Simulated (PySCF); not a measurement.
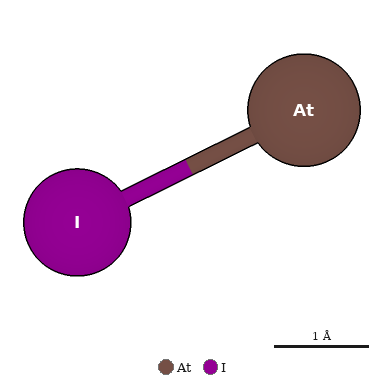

A diatomic species, drawn at its r2SCAN/def2-SVP (UKS) bond length. Charge +1, doublet. Singly occupied orbitals: π↑. Program: PySCF 2.14.0; At def2-SVP with ECP60, I def2-SVP with ECP28; scalar-relativistic core potentials.

Give the equilibrium distance, the harmonic wavenumber and the dissociation energy to ground-configuration atoms with HF/def2-SVP (UHF); r2SCAN/def2-SVP (UKS).

The species is AtI⁺.

```
                level  r_e (Å)  ω_e (cm⁻¹)  D_e (eV)
    HF/def2-SVP (UHF)    2.736         168      0.53
r2SCAN/def2-SVP (UKS)    2.714         205      2.56
```
